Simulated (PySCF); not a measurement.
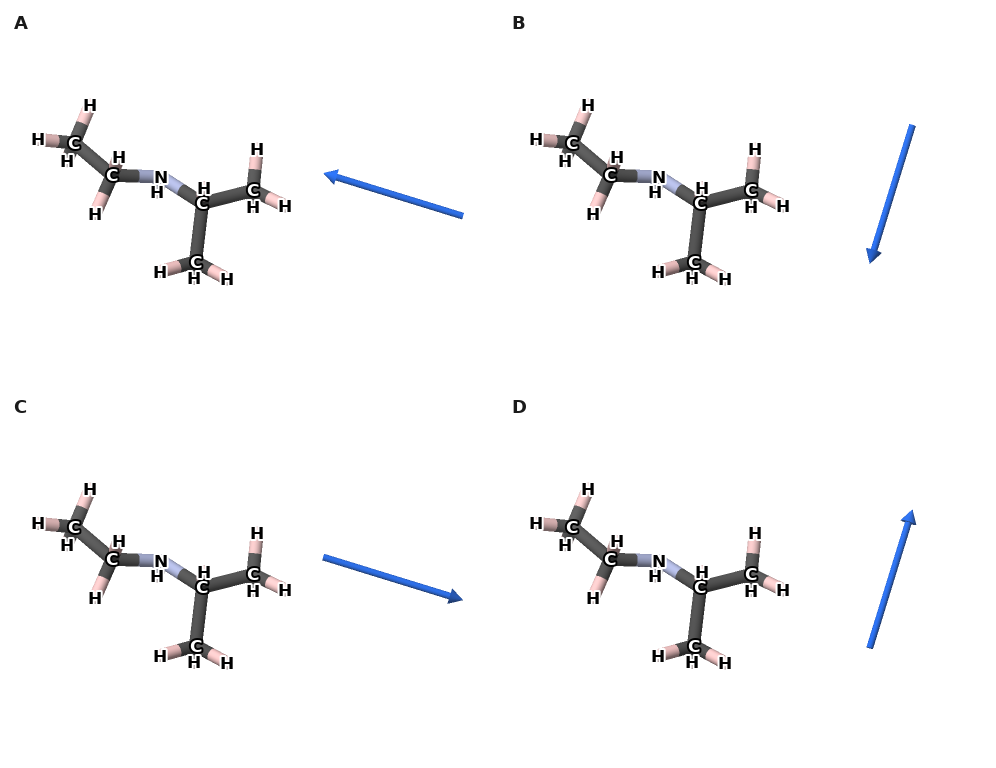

The same molecule four times, each with an arrow. The computed structure is the end point of a GFN2-xTB optimisation. No frequency run is at hand to confirm it as a minimum. Method: PBE0/def2-SVPD, gas phase (PySCF 2.14.0).

Which arrow points along the dipole moment, from the negative to the positive end?

Answer. B. The dipole moment is 0.86 D.

The TDDFT PBE0/def2-SVPD run behind this (19 atoms in its input) took 40 s (wall time) on one thread of Intel Xeon Platinum 8488C, with a peak memory of 0.86 GiB. The host was shared with other jobs.
